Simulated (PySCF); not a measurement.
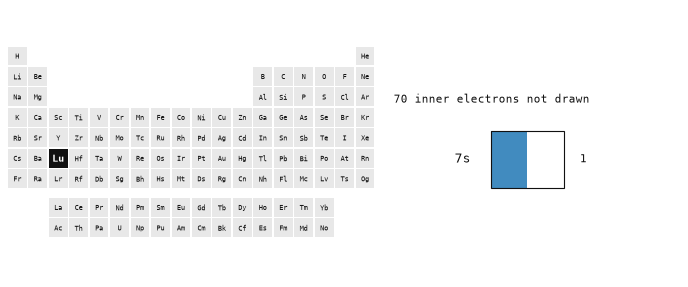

**Figure 1.** Left, the place of lutetium in the periodic table; right, the outer shells of the nominal configuration: a box for each of the 2l + 1 orbitals, shaded by the share of the shell that is filled, with the electron count at the right.

**Lu: atomic calculation**

System: Lu, configuration 1s2 2s2 2p6 3s2 3p6 3d10 4s2 4p6 4d10 4f14 5s2 5p6 6s2 7s1, multiplicity 2.
Method: unrestricted HF, x2c-TZVPPall plus 1 even-tempered diffuse shell per l, spin-free X2C-1e, Gaussian nucleus (PySCF).

**Summary**

- outcome: converged
- total energy: −14558.2601 hartree
- ⟨S²⟩: 0.750
- SCF iterations: 1
- hardware: 1 CPU thread, shared host
- CPU time: 35 s (integrals apart)

**Remarks**

Radii and densities are those of the two-component orbitals, without the picture-change correction, so the innermost s shells come out slightly too small (about 1 % for 1s near Z = 40, more for heavier atoms). This is not the ground configuration of the species. To bear in mind: unstable response matrix: no polarizability.

**The input**
```python
from pyscf import gto, scf, dft, mp, cc
import basis_set_exchange as bse
mol = gto.M(atom="Lu 0 0 0", charge=0, spin=1, symmetry="D2h",
            basis=gto.basis.parse(bse.get_basis("x2c-TZVPPall", elements=["Lu"], fmt="nwchem", augment_diffuse=1)),
            nucmod="G")
mf = scf.UHF(mol).sfx2c1e()
mf.irrep_nelec = {'Ag': (11, 10), 'B1g': (2, 2), 'B2g': (2, 2), 'B3g': (2, 2), 'Au': (1, 1), 'B1u': (6, 6), 'B2u': (6, 6), 'B3u': (6, 6)}
mf.kernel()
```

The script is an equivalent of what the driver set up; the driver started from orbitals of its own, so the log can be shorter than this script's would be, and it computed the properties (radii, ⟨L²⟩, response) afterwards. It held the occupations shell by shell, which the script's counts by irreducible representation don't always enforce.

**Output (extracts)**
```
damping factor = 0
level_shift factor = 0
DIIS = <class 'pyscf.scf.diis.CDIIS'>
diis_start_cycle = 1
diis_space = 10
diis_damp = 0
SCF conv_tol = 1e-09
SCF conv_tol_grad = None
number electrons alpha = 36  beta = 35
cycle= 1 E= -14558.2600866397  delta_E= -6.18e-11  |g|= 1.71e-06  |ddm|= 0.000156
converged SCF energy = -14558.2600866397  <S^2> = 0.75016086  2S+1 = 2.0001609
```

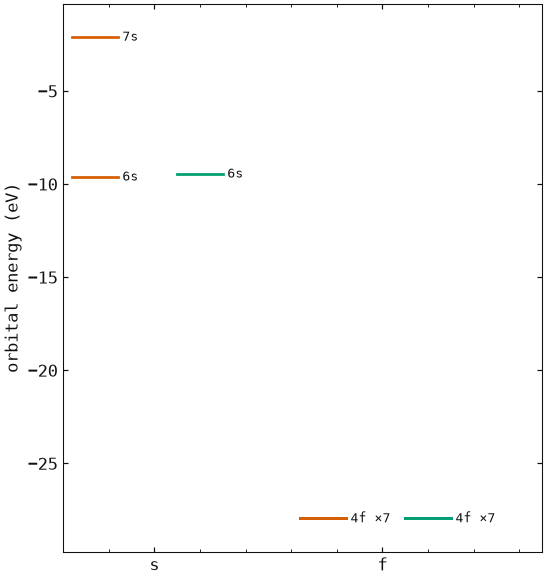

**Figure 2.** Orbital energies of the mean field, from the top down to −28.0 eV, by angular momentum, α spin at the left of each column and β at the right; ×n counts the orbitals under one label. The highest filled orbital is 7s α at −2.12 eV, the lowest empty one p α at −1.07 eV.

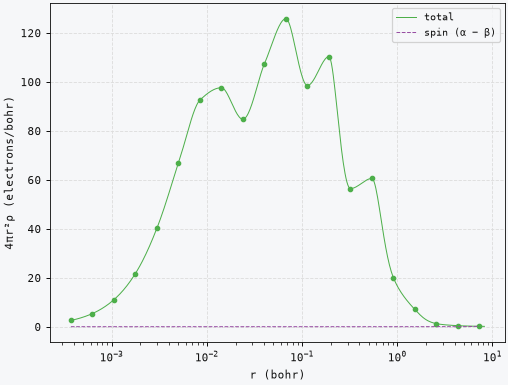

**Figure 3.** Spherically averaged radial density 4πr²ρ of the mean field and its spin part; markers are the stored points, which are sparse, and the line is a monotone interpolation between them. The largest stored value is 126 electrons/bohr at r = 0.068 bohr. Root-mean-square radii of the shells: 4d 0.592, 4f 0.796, 5s 1.26, 5p 1.49, 6s 3.64, 7s 9.48 bohr.
